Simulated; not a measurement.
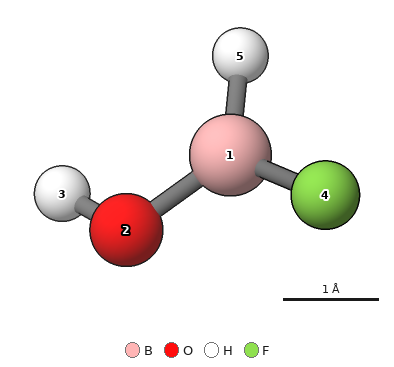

*The structure as given in the input (ball-and-stick view, seen at a tilt; atoms are numbered from 1 in the order of the input).*

**Molecular dynamics, with input and output: BH₂OF (part 1 of 3)**

System: BH₂OF.
Method: RKS B3LYP-D4/6-31G*.

It belongs to a series of runs on one base structure; here: dynamics from the start. Figures and captions count atoms from 1; the log counts them from 0 in places.

Input file
```yaml
crystal:
  periodic: [false, false, false]
  atoms:
    - { symbol: B, position_ang: [-0.023454, -0.027794, 0.019041] }
    - { symbol: O, position_ang: [0.007191, -0.112354, 1.368787] }
    - { symbol: H, position_ang: [-0.880489, -0.172466, 1.74782] }
    - { symbol: F, position_ang: [1.138209, 0.059767, -0.617495] }
    - { symbol: H, position_ang: [-1.038358, -0.028554, -0.616052] }
basis:
  gaussian: { orbitals: "6-31G*" }
hamiltonian:
  xc: b3lyp
  dispersion: d4
md:
  timestep: 0.5
  n_steps: 166
  ensemble: nvt_nose_hoover
  temperature: 200.0
  initial_velocities: maxwell_boltzmann
  seed: 459078
  nose_hoover: { tau: 50.0, chain_length: 3 }
  temperature_schedule:
    - { n_steps: 41, end_temperature: 200.0 }
    - { n_steps: 125, end_temperature: 400.0 }
```

Launch command:
```bash
dft run input.yaml --threads 1 --pin off --max-ram 2048MiB --backend cpu --events-out ev --progress --plain --runs-dir out
```

Log
```
Engine: dft, aarch64-unknown-linux-gnu
Functional definition: B3LYP
  parameter a0 = 0.2
  parameter ax = 0.72
  parameter ac = 0.81
  exchange = (1 - a0 - ax)*slater_x + ax*b88_x + a0*exact_x
  correlation = (1 - ac)*vwn_rpa_c + ac*lyp_c
503 factors; integrals over basis functions are off by at most 3.6e-4 eV
mean field evaluation 1: about -5471.7011 eV, gradient 4.9e1 eV
mean field evaluation 2: about -5465.6195 eV, gradient 7.7e1 eV
mean field evaluation 4: about -5475.4646 eV, gradient 3.2e0 eV
mean field evaluation 8: about -5475.4783 eV, gradient 7.8e-3 eV
mean field -5475.47832149 eV, -201.2201169023 hartree, gradient 2.4e-5 eV, S^2 0.000000; 0 other end points of the search recorded, 0 dependent functions left out
the calculation of the forces begins
reference -5475.47846692 eV, -201.2201222466 hartree; 12, 12 occupied and 37, 37 virtual orbitals, 503 factors
md step     0: t =     0.00 fs  T =   200.0 K (target 200.0 K)  F+E_penalty+E_count = -5475.54463325 eV  E_kin = 0.077556 eV  conserved = -5475.46707725 eV  (21 SCF iters)
these checks for a lower state are left out or cut short: starts, cluster_reference, orbital_swaps, neighbouring_geometries, increment
503 factors; integrals over basis functions are off by at most 3.6e-4 eV
mean field evaluation 16: about -5475.4776 eV, gradient 4.1e-2 eV
mean field -5475.47762907 eV, -201.2200914561 hartree, gradient 8.0e-5 eV, S^2 0.000000; 0 other end points of the search recorded, 0 dependent functions left out
the calculation of the forces begins
reference -5475.47777448 eV, -201.2200968000 hartree; 12, 12 occupied and 37, 37 virtual orbitals, 503 factors
md step     1: t =     0.50 fs  T =   198.2 K (target 200.0 K)  F+E_penalty+E_count = -5475.54393117 eV  E_kin = 0.076864 eV  conserved = -5475.46706683 eV  (24 SCF iters)
[... from here on the SCF iterations and repeated set-up lines of each step are left out, up to the last step ...]
md step     2: t =     1.00 fs  T =   193.1 K (target 200.0 K)  F+E_penalty+E_count = -5475.54193994 eV  E_kin = 0.074892 eV  conserved = -5475.46704848 eV  (24 SCF iters)
md step     3: t =     1.50 fs  T =   185.4 K (target 200.0 K)  F+E_penalty+E_count = -5475.53893122 eV  E_kin = 0.071903 eV  conserved = -5475.46702891 eV  (24 SCF iters)
md step     4: t =     2.00 fs  T =   175.8 K (target 200.0 K)  F+E_penalty+E_count = -5475.53520107 eV  E_kin = 0.068189 eV  conserved = -5475.46701443 eV  (24 SCF iters)
md step     5: t =     2.50 fs  T =   165.0 K (target 200.0 K)  F+E_penalty+E_count = -5475.53097471 eV  E_kin = 0.063973 eV  conserved = -5475.46700762 eV  (24 SCF iters)
md step     6: t =     3.00 fs  T =   153.1 K (target 200.0 K)  F+E_penalty+E_count = -5475.52636622 eV  E_kin = 0.059371 eV  conserved = -5475.46700642 eV  (23 SCF iters)
md step     7: t =     3.50 fs  T =   140.3 K (target 200.0 K)  F+E_penalty+E_count = -5475.52140878 eV  E_kin = 0.054421 eV  conserved = -5475.46700572 eV  (23 SCF iters)
md step     8: t =     4.00 fs  T =   126.8 K (target 200.0 K)  F+E_penalty+E_count = -5475.51613075 eV  E_kin = 0.049159 eV  conserved = -5475.46700047 eV  (23 SCF iters)
md step     9: t =     4.50 fs  T =   112.6 K (target 200.0 K)  F+E_penalty+E_count = -5475.51063105 eV  E_kin = 0.043683 eV  conserved = -5475.46698852 eV  (23 SCF iters)
md step    10: t =     5.00 fs  T =    98.5 K (target 200.0 K)  F+E_penalty+E_count = -5475.50511131 eV  E_kin = 0.038195 eV  conserved = -5475.46697137 eV  (24 SCF iters)
md step    11: t =     5.50 fs  T =    85.0 K (target 200.0 K)  F+E_penalty+E_count = -5475.49985116 eV  E_kin = 0.032969 eV  conserved = -5475.46695330 eV  (21 SCF iters)
md step    12: t =     6.00 fs  T =    73.0 K (target 200.0 K)  F+E_penalty+E_count = -5475.49514118 eV  E_kin = 0.028290 eV  conserved = -5475.46693919 eV  (21 SCF iters)
md step    13: t =     6.50 fs  T =    62.9 K (target 200.0 K)  F+E_penalty+E_count = -5475.49120633 eV  E_kin = 0.024380 eV  conserved = -5475.46693241 eV  (21 SCF iters)
md step    14: t =     7.00 fs  T =    55.0 K (target 200.0 K)  F+E_penalty+E_count = -5475.48815374 eV  E_kin = 0.021346 eV  conserved = -5475.46693343 eV  (21 SCF iters)
md step    15: t =     7.50 fs  T =    49.4 K (target 200.0 K)  F+E_penalty+E_count = -5475.48596603 eV  E_kin = 0.019172 eV  conserved = -5475.46693970 eV  (21 SCF iters)
md step    16: t =     8.00 fs  T =    45.8 K (target 200.0 K)  F+E_penalty+E_count = -5475.48454190 eV  E_kin = 0.017761 eV  conserved = -5475.46694685 eV  (21 SCF iters)
md step    17: t =     8.50 fs  T =    43.8 K (target 200.0 K)  F+E_penalty+E_count = -5475.48376511 eV  E_kin = 0.017003 eV  conserved = -5475.46695078 eV  (21 SCF iters)
md step    18: t =     9.00 fs  T =    43.4 K (target 200.0 K)  F+E_penalty+E_count = -5475.48356865 eV  E_kin = 0.016832 eV  conserved = -5475.46694986 eV  (22 SCF iters)
md step    19: t =     9.50 fs  T =    44.5 K (target 200.0 K)  F+E_penalty+E_count = -5475.48396012 eV  E_kin = 0.017255 eV  conserved = -5475.46694606 eV  (21 SCF iters)
md step    20: t =    10.00 fs  T =    47.2 K (target 200.0 K)  F+E_penalty+E_count = -5475.48499114 eV  E_kin = 0.018319 eV  conserved = -5475.46694416 eV  (21 SCF iters)
md step    21: t =    10.50 fs  T =    51.7 K (target 200.0 K)  F+E_penalty+E_count = -5475.48668397 eV  E_kin = 0.020044 eV  conserved = -5475.46694906 eV  (21 SCF iters)
md step    22: t =    11.00 fs  T =    57.6 K (target 200.0 K)  F+E_penalty+E_count = -5475.48895651 eV  E_kin = 0.022347 eV  conserved = -5475.46696266 eV  (20 SCF iters)
md step    23: t =    11.50 fs  T =    64.5 K (target 200.0 K)  F+E_penalty+E_count = -5475.49159301 eV  E_kin = 0.025016 eV  conserved = -5475.46698233 eV  (20 SCF iters)
md step    24: t =    12.00 fs  T =    71.6 K (target 200.0 K)  F+E_penalty+E_count = -5475.49428388 eV  E_kin = 0.027750 eV  conserved = -5475.46700201 eV  (20 SCF iters)
md step    25: t =    12.50 fs  T =    78.0 K (target 200.0 K)  F+E_penalty+E_count = -5475.49671813 eV  E_kin = 0.030243 eV  conserved = -5475.46701536 eV  (20 SCF iters)
md step    26: t =    13.00 fs  T =    83.3 K (target 200.0 K)  F+E_penalty+E_count = -5475.49868119 eV  E_kin = 0.032284 eV  conserved = -5475.46701891 eV  (20 SCF iters)
md step    27: t =    13.50 fs  T =    87.2 K (target 200.0 K)  F+E_penalty+E_count = -5475.50010956 eV  E_kin = 0.033809 eV  conserved = -5475.46701350 eV  (20 SCF iters)
md step    28: t =    14.00 fs  T =    90.0 K (target 200.0 K)  F+E_penalty+E_count = -5475.50107906 eV  E_kin = 0.034887 eV  conserved = -5475.46700353 eV  (20 SCF iters)
md step    29: t =    14.50 fs  T =    92.0 K (target 200.0 K)  F+E_penalty+E_count = -5475.50173738 eV  E_kin = 0.035659 eV  conserved = -5475.46699484 eV  (20 SCF iters)
md step    30: t =    15.00 fs  T =    93.5 K (target 200.0 K)  F+E_penalty+E_count = -5475.50221492 eV  E_kin = 0.036251 eV  conserved = -5475.46699187 eV  (20 SCF iters)
md step    31: t =    15.50 fs  T =    94.7 K (target 200.0 K)  F+E_penalty+E_count = -5475.50255501 eV  E_kin = 0.036705 eV  conserved = -5475.46699598 eV  (20 SCF iters)
md step    32: t =    16.00 fs  T =    95.3 K (target 200.0 K)  F+E_penalty+E_count = -5475.50269204 eV  E_kin = 0.036956 eV  conserved = -5475.46700493 eV  (20 SCF iters)
md step    33: t =    16.50 fs  T =    95.1 K (target 200.0 K)  F+E_penalty+E_count = -5475.50248617 eV  E_kin = 0.036868 eV  conserved = -5475.46701377 eV  (20 SCF iters)
md step    34: t =    17.00 fs  T =    93.6 K (target 200.0 K)  F+E_penalty+E_count = -5475.50180011 eV  E_kin = 0.036309 eV  conserved = -5475.46701700 eV  (20 SCF iters)
md step    35: t =    17.50 fs  T =    90.9 K (target 200.0 K)  F+E_penalty+E_count = -5475.50058455 eV  E_kin = 0.035231 eV  conserved = -5475.46701102 eV  (20 SCF iters)
md step    36: t =    18.00 fs  T =    87.0 K (target 200.0 K)  F+E_penalty+E_count = -5475.49893278 eV  E_kin = 0.033726 eV  conserved = -5475.46699622 eV  (20 SCF iters)
md step    37: t =    18.50 fs  T =    82.6 K (target 200.0 K)  F+E_penalty+E_count = -5475.49707422 eV  E_kin = 0.032015 eV  conserved = -5475.46697707 eV  (20 SCF iters)
md step    38: t =    19.00 fs  T =    78.4 K (target 200.0 K)  F+E_penalty+E_count = -5475.49530535 eV  E_kin = 0.030390 eV  conserved = -5475.46696022 eV  (20 SCF iters)
md step    39: t =    19.50 fs  T =    75.1 K (target 200.0 K)  F+E_penalty+E_count = -5475.49388837 eV  E_kin = 0.029107 eV  conserved = -5475.46695103 eV  (20 SCF iters)
md step    40: t =    20.00 fs  T =    73.0 K (target 200.0 K)  F+E_penalty+E_count = -5475.49296890 eV  E_kin = 0.028312 eV  conserved = -5475.46695086 eV  (22 SCF iters)
md step    41: t =    20.50 fs  T =    72.3 K (target 200.0 K)  F+E_penalty+E_count = -5475.49255435 eV  E_kin = 0.028018 eV  conserved = -5475.46695667 eV  (20 SCF iters)
md step    42: t =    21.00 fs  T =    72.6 K (target 200.8 K)  F+E_penalty+E_count = -5475.49256059 eV  E_kin = 0.028148 eV  conserved = -5475.46696294 eV  (21 SCF iters)
md step    43: t =    21.50 fs  T =    73.8 K (target 202.4 K)  F+E_penalty+E_count = -5475.49289601 eV  E_kin = 0.028617 eV  conserved = -5475.46696496 eV  (21 SCF iters)
md step    44: t =    22.00 fs  T =    75.8 K (target 204.0 K)  F+E_penalty+E_count = -5475.49353444 eV  E_kin = 0.029402 eV  conserved = -5475.46696118 eV  (21 SCF iters)
md step    45: t =    22.50 fs  T =    78.8 K (target 205.6 K)  F+E_penalty+E_count = -5475.49453941 eV  E_kin = 0.030566 eV  conserved = -5475.46695368 eV  (21 SCF iters)
md step    46: t =    23.00 fs  T =    83.1 K (target 207.2 K)  F+E_penalty+E_count = -5475.49603236 eV  E_kin = 0.032230 eV  conserved = -5475.46694674 eV  (21 SCF iters)
md step    47: t =    23.50 fs  T =    89.0 K (target 208.8 K)  F+E_penalty+E_count = -5475.49812512 eV  E_kin = 0.034503 eV  conserved = -5475.46694467 eV  (21 SCF iters)
md step    48: t =    24.00 fs  T =    96.5 K (target 210.4 K)  F+E_penalty+E_count = -5475.50085144 eV  E_kin = 0.037422 eV  conserved = -5475.46694978 eV  (21 SCF iters)
md step    49: t =    24.50 fs  T =   105.5 K (target 212.0 K)  F+E_penalty+E_count = -5475.50412910 eV  E_kin = 0.040908 eV  conserved = -5475.46696139 eV  (24 SCF iters)
md step    50: t =    25.00 fs  T =   115.5 K (target 213.6 K)  F+E_penalty+E_count = -5475.50776953 eV  E_kin = 0.044780 eV  conserved = -5475.46697600 eV  (25 SCF iters)
md step    51: t =    25.50 fs  T =   125.9 K (target 215.2 K)  F+E_penalty+E_count = -5475.51153180 eV  E_kin = 0.048804 eV  conserved = -5475.46698877 eV  (24 SCF iters)
md step    52: t =    26.00 fs  T =   136.1 K (target 216.8 K)  F+E_penalty+E_count = -5475.51519848 eV  E_kin = 0.052767 eV  conserved = -5475.46699569 eV  (24 SCF iters)
md step    53: t =    26.50 fs  T =   145.8 K (target 218.4 K)  F+E_penalty+E_count = -5475.51863929 eV  E_kin = 0.056539 eV  conserved = -5475.46699570 eV  (24 SCF iters)
md step    54: t =    27.00 fs  T =   155.0 K (target 220.0 K)  F+E_penalty+E_count = -5475.52182939 eV  E_kin = 0.060093 eV  conserved = -5475.46699159 eV  (24 SCF iters)
md step    55: t =    27.50 fs  T =   163.7 K (target 221.6 K)  F+E_penalty+E_count = -5475.52480847 eV  E_kin = 0.063461 eV  conserved = -5475.46698896 eV  (24 SCF iters)
md step    56: t =    28.00 fs  T =   171.9 K (target 223.2 K)  F+E_penalty+E_count = -5475.52759750 eV  E_kin = 0.066658 eV  conserved = -5475.46699321 eV  (23 SCF iters)
md step    57: t =    28.50 fs  T =   179.5 K (target 224.8 K)  F+E_penalty+E_count = -5475.53011798 eV  E_kin = 0.069602 eV  conserved = -5475.46700623 eV  (23 SCF iters)
md step    58: t =    29.00 fs  T =   185.9 K (target 226.4 K)  F+E_penalty+E_count = -5475.53216334 eV  E_kin = 0.072087 eV  conserved = -5475.46702498 eV  (23 SCF iters)
md step    59: t =    29.50 fs  T =   190.4 K (target 228.0 K)  F+E_penalty+E_count = -5475.53344553 eV  E_kin = 0.073829 eV  conserved = -5475.46704267 eV  (23 SCF iters)
md step    60: t =    30.00 fs  T =   192.3 K (target 229.6 K)  F+E_penalty+E_count = -5475.53369731 eV  E_kin = 0.074562 eV  conserved = -5475.46705229 eV  (22 SCF iters)
md step    61: t =    30.50 fs  T =   191.2 K (target 231.2 K)  F+E_penalty+E_count = -5475.53277882 eV  E_kin = 0.074142 eV  conserved = -5475.46705007 eV  (23 SCF iters)
md step    62: t =    31.00 fs  T =   187.2 K (target 232.8 K)  F+E_penalty+E_count = -5475.53073533 eV  E_kin = 0.072606 eV  conserved = -5475.46703679 eV  (23 SCF iters)
md step    63: t =    31.50 fs  T =   180.9 K (target 234.4 K)  F+E_penalty+E_count = -5475.52778221 eV  E_kin = 0.070158 eV  conserved = -5475.46701747 eV  (23 SCF iters)
md step    64: t =    32.00 fs  T =   173.0 K (target 236.0 K)  F+E_penalty+E_count = -5475.52422655 eV  E_kin = 0.067094 eV  conserved = -5475.46699877 eV  (23 SCF iters)
md step    65: t =    32.50 fs  T =   164.3 K (target 237.6 K)  F+E_penalty+E_count = -5475.52036306 eV  E_kin = 0.063700 eV  conserved = -5475.46698607 eV  (23 SCF iters)
md step    66: t =    33.00 fs  T =   155.2 K (target 239.2 K)  F+E_penalty+E_count = -5475.51638825 eV  E_kin = 0.060167 eV  conserved = -5475.46698159 eV  (23 SCF iters)
md step    67: t =    33.50 fs  T =   145.9 K (target 240.8 K)  F+E_penalty+E_count = -5475.51236492 eV  E_kin = 0.056561 eV  conserved = -5475.46698363 eV  (23 SCF iters)
md step    68: t =    34.00 fs  T =   136.3 K (target 242.4 K)  F+E_penalty+E_count = -5475.50824877 eV  E_kin = 0.052840 eV  conserved = -5475.46698738 eV  (23 SCF iters)
md step    69: t =    34.50 fs  T =   126.2 K (target 244.0 K)  F+E_penalty+E_count = -5475.50396390 eV  E_kin = 0.048932 eV  conserved = -5475.46698725 eV  (23 SCF iters)
md step    70: t =    35.00 fs  T =   115.6 K (target 245.6 K)  F+E_penalty+E_count = -5475.49949258 eV  E_kin = 0.044822 eV  conserved = -5475.46697939 eV  (23 SCF iters)
md step    71: t =    35.50 fs  T =   104.7 K (target 247.2 K)  F+E_penalty+E_count = -5475.49493685 eV  E_kin = 0.040610 eV  conserved = -5475.46696399 eV  (23 SCF iters)
md step    72: t =    36.00 fs  T =    94.2 K (target 248.8 K)  F+E_penalty+E_count = -5475.49051807 eV  E_kin = 0.036512 eV  conserved = -5475.46694544 eV  (24 SCF iters)
md step    73: t =    36.50 fs  T =    84.6 K (target 250.4 K)  F+E_penalty+E_count = -5475.48651118 eV  E_kin = 0.032798 eV  conserved = -5475.46693021 eV  (24 SCF iters)
md step    74: t =    37.00 fs  T =    76.6 K (target 252.0 K)  F+E_penalty+E_count = -5475.48314629 eV  E_kin = 0.029695 eV  conserved = -5475.46692328 eV  (24 SCF iters)
md step    75: t =    37.50 fs  T =    70.4 K (target 253.6 K)  F+E_penalty+E_count = -5475.48053187 eV  E_kin = 0.027317 eV  conserved = -5475.46692530 eV  (24 SCF iters)
md step    76: t =    38.00 fs  T =    66.1 K (target 255.2 K)  F+E_penalty+E_count = -5475.47864222 eV  E_kin = 0.025646 eV  conserved = -5475.46693254 eV  (25 SCF iters)
md step    77: t =    38.50 fs  T =    63.4 K (target 256.8 K)  F+E_penalty+E_count = -5475.47737246 eV  E_kin = 0.024589 eV  conserved = -5475.46693917 eV  (25 SCF iters)
md step    78: t =    39.00 fs  T =    62.0 K (target 258.4 K)  F+E_penalty+E_count = -5475.47662421 eV  E_kin = 0.024055 eV  conserved = -5475.46694111 eV  (24 SCF iters, 3 dispersion substeps)
md step    79: t =    39.50 fs  T =    61.9 K (target 260.0 K)  F+E_penalty+E_count = -5475.47636837 eV  E_kin = 0.024021 eV  conserved = -5475.46693808 eV  (22 SCF iters, 3 dispersion substeps)
md step    80: t =    40.00 fs  T =    63.3 K (target 261.6 K)  F+E_penalty+E_count = -5475.47665075 eV  E_kin = 0.024534 eV  conserved = -5475.46693340 eV  (21 SCF iters, 3 dispersion substeps)
```

Timing: the B3LYP-D4/6-31G* dynamics run behind this (5 atoms in its input) took 2.5 min of wall time on one thread of Arm Neoverse V1, with a peak memory of 0.087 GiB. The host was shared, and the program was a development build.
